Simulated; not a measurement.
CH$_{8}$N$_{3}$OTa (SMILES C[O][Ta](=[NH])([NH2])[NH2])

The calculation's input:

```
crystal:
  periodic: [false, false, false]
  atoms:
    - {symbol: C, position_ang: [-0.498063, -0.444625, 2.464590]}
    - {symbol: O, position_ang: [-0.446413, -0.507795, 1.074402]}
    - {symbol: Ta, position_ang: [0.171564, 0.176253, -0.587820]}
    - {symbol: N, position_ang: [1.211274, 1.606660, -0.465630]}
    - {symbol: N, position_ang: [-1.406325, 0.735283, -1.674516]}
    - {symbol: N, position_ang: [1.269489, -1.226640, -1.487586]}
    - {symbol: H, position_ang: [-0.098234, -1.367409, 2.898016]}
    - {symbol: H, position_ang: [-1.534954, -0.328699, 2.797236]}
    - {symbol: H, position_ang: [0.085669, 0.399698, 2.845367]}
    - {symbol: H, position_ang: [1.785281, 2.408493, -0.269797]}
    - {symbol: H, position_ang: [-1.513476, 1.632129, -2.120490]}
    - {symbol: H, position_ang: [-2.190557, 0.141076, -1.901481]}
    - {symbol: H, position_ang: [0.957576, -2.167139, -1.681996]}
    - {symbol: H, position_ang: [2.194370, -1.086484, -1.861295]}
basis:
  gaussian: {orbitals: def2-TZVPP}
hamiltonian: {xc: pbe0, dispersion: d4}
output: {orbitals: {seedname: orbitals}}
```

Run with:

```sh
dft run in.yaml --threads 4 --pin off --events-out ev --progress --plain --max-ram 11315MiB
```

Geometry: PBE0-D4/def2-TZVP; core potentials replace the inner electrons of Ta.

Computed with RKS PBE0-D4/def2-TZVPP.

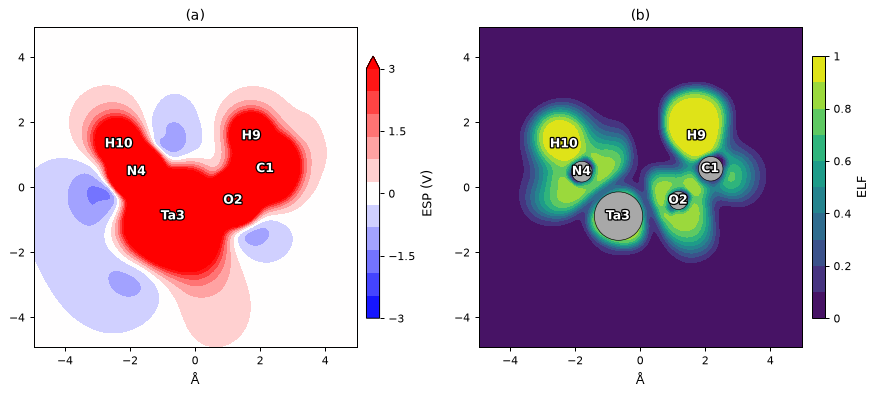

Figure 1. (a) molecular electrostatic potential; (b) ELF on the plane of atoms C1, O2 and Ta3. Grey discs cover the atomic cores in the ELF map.

Read the bonding off the picture.

Answer. The section cuts through C, O, Ta, N and H sites.
C–O (1.39 Å): the ELF peaks at about 0.90 between the atoms (a polar covalent bond).
Ta–N (1.77 Å): the ELF peaks at about 0.80 in the valence shell of N, 0.5 Å from its nucleus, and drops to about 0.30 between the two atoms.
Ta–O (1.90 Å): the ELF peaks at about 0.80 in the valence shell of O, 0.5 Å from its nucleus, and drops to about 0.20 between the two atoms.
N–H (1.01 Å): the ELF climbs to about 1 towards the hydrogen, as it does in any bond to H: a covalent bond by its length.
C–H (1.09 Å): the ELF climbs to about 1 towards the hydrogen; a covalent bond by its length.
In this plane, outside the dense part of the molecule, the potential is most negative (−1.5 V) near N4.

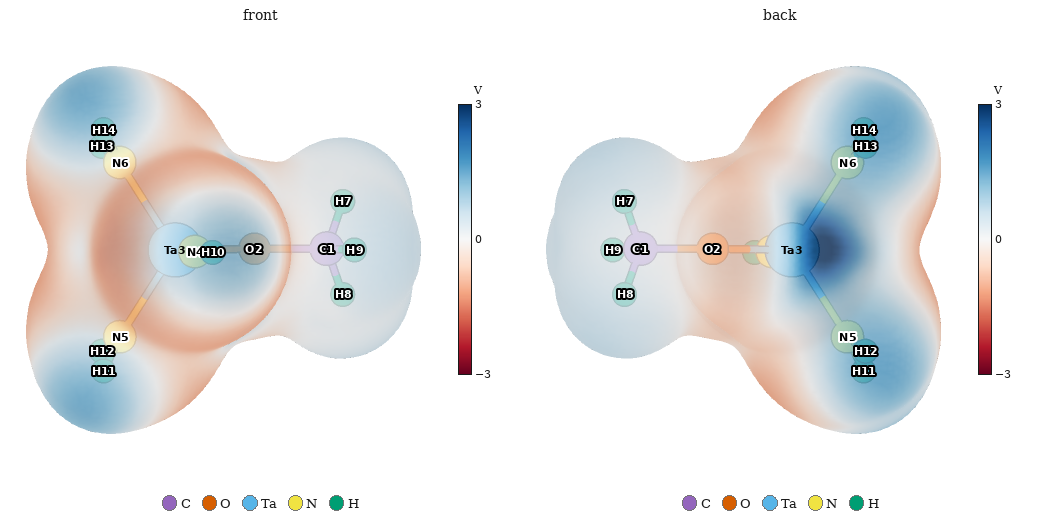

Figure 2. The electrostatic potential painted on the density surface at 0.002 e/bohr³, seen from the front and from behind; the colour scale runs from red (negative) to blue (positive).

Which sites attract a positive test charge, and which a negative one?

Answer. A positive charge is drawn to the negative regions and a negative charge to the positive ones. The most negative region (about −1.3 V) lies over N4, the most positive (about +2.8 V) over Ta3. N4 is a likely acceptor of a hydrogen bond.

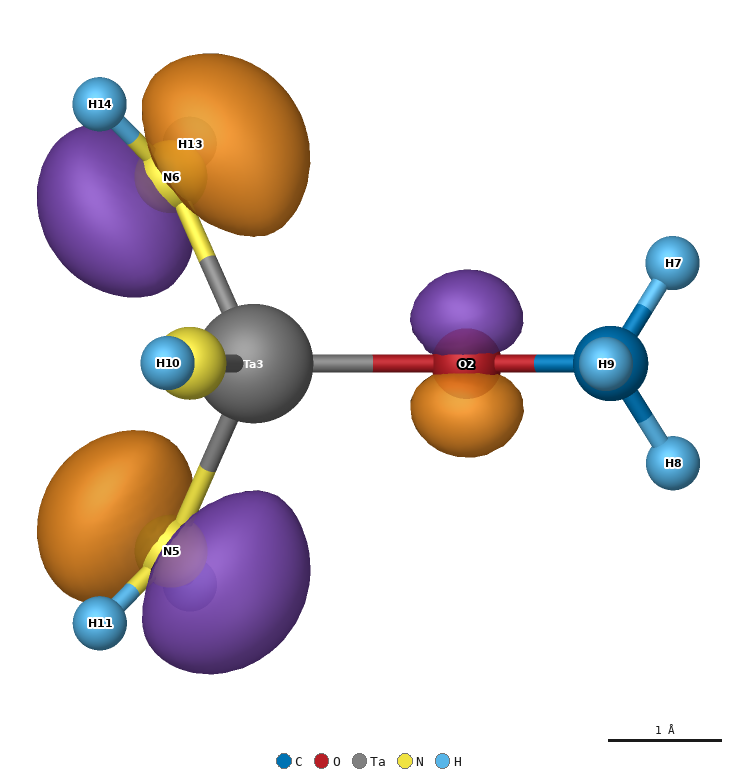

Figure 3. The HOMO at ±0.15 Å⁻³ᐟ² (orange and purple are the two phases), seen at a tilt.

What is the character of this orbital?

Answer. It lies mainly on N5 (about 35 %), N6 (about 35 %) and O2 (about 10 %); largely a combination of lone pairs on N5, N6 and O2. Its energy is −6.86 eV.

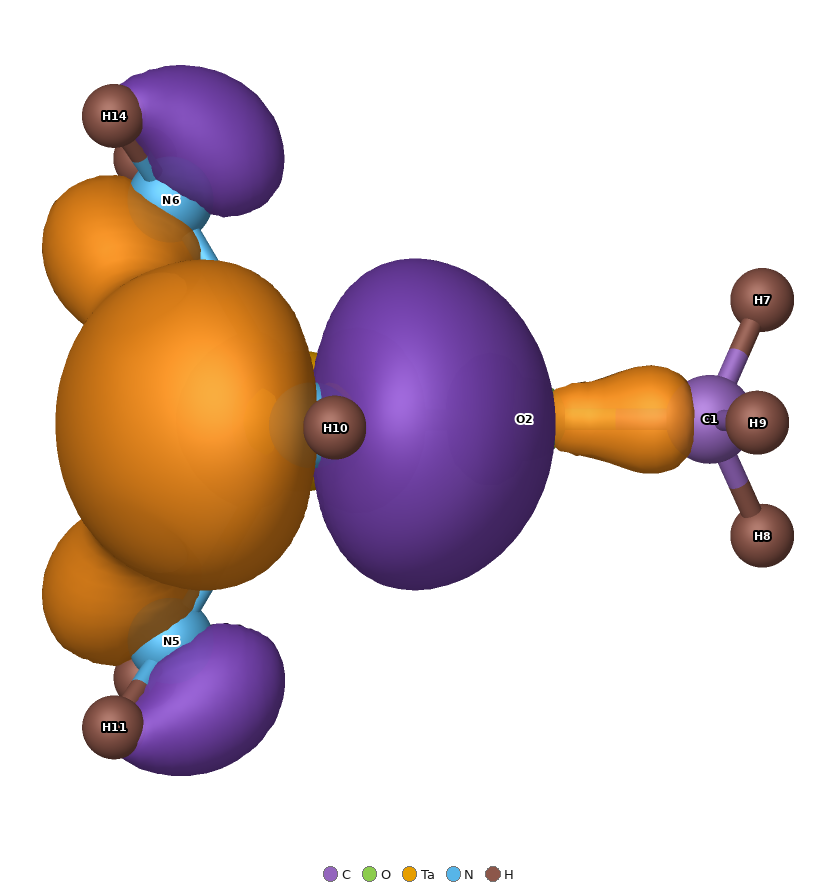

Figure 4. The HOMO−1 at ±0.08 Å⁻³ᐟ² (orange and purple are the two phases), seen at a tilt.

Describe this orbital and give its energy.

Answer. By Hirshfeld shares it lies mainly on N4 (about 60 %) and Ta3 (about 25 %). Its energy is −7.24 eV.

Time and hardware: the PBE0-D4/def2-TZVPP single point behind this (14 atoms in its input) needed 3.2 s of wall time on 4 threads of Intel Xeon 6975P-C. The host was shared, and the program was a development build.
